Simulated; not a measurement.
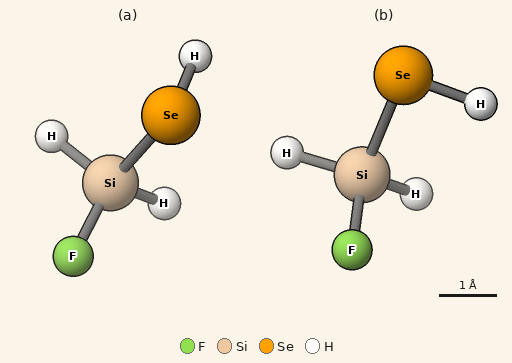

The structure of SiH$_{3}$SeF before (left) and after (right) a relaxation, at one scale.

The picture is a ball-and-stick view, seen from a free direction.

The run prepares the start of a later molecular dynamics calculation, from a guessed geometry.

Method: RKS PBE0/def2-SVP.

The input:
```yaml
crystal:
  periodic: [false, false, false]
  atoms:
    - { symbol: F, position_ang: [-1.9404, 0.5205, -0.4063] }
    - { symbol: Si, position_ang: [-0.4057, -0.0073, -0.3909] }
    - { symbol: Se, position_ang: [0.4865, 0.4133, 1.6402] }
    - { symbol: H, position_ang: [-0.322, -1.4421, -0.6474] }
    - { symbol: H, position_ang: [0.3852, 0.6714, -1.4466] }
    - { symbol: H, position_ang: [1.8385, -0.2198, 1.2048] }
basis:
  gaussian: { orbitals: def2-SVP }
hamiltonian:
  xc: pbe0
relax:
  f_tol: 0.02
  max_steps: 40
scf:
  lower_state_search: "off"
```

Run as
```bash
dft run input.yaml --threads 1 --pin off --max-ram 2048MiB --backend cpu --events-out ev --progress --plain --runs-dir out
```

What changed between the two?

Answer. After 17 accepted moves (19 points after the start) the energy has fallen by 20.7 kJ/mol. The largest force component goes from 1.3 to 0.0083 eV/Å. The line search rejected the trial steps at points 6, 8 of the run, counted from 0. The forces were under the threshold at step 5 (counted from 0), but the run went on from there. The atom that moves furthest after the best rigid fit is H6 (1.18 Å). By element the largest moves are H 1.18 Å, Se 0.96 Å, F 0.43 Å, Si 0.20 Å. Among the contacts that change: Se3–H6 1.555 → 1.471 Å, Si2–H4 1.460 → 1.486 Å, Si2–Se3 2.258 → 2.262 Å. Among the angles between lasting bonds that change: H4–Si2–H5 107.1° → 113.1°, F1–Si2–H4 111.8° → 106.7°, Se3–Si2–H5 110.1° → 105.7°. Among other motions, groups turn about Si2–Se3 by about 105°.

Run time: the PBE0/def2-SVP relaxation behind this (6 atoms in its input) took 42 s of wall time on one thread of Arm Neoverse V1, with a peak memory of 0.14 GiB. The host was shared with other jobs. The program was a development build.
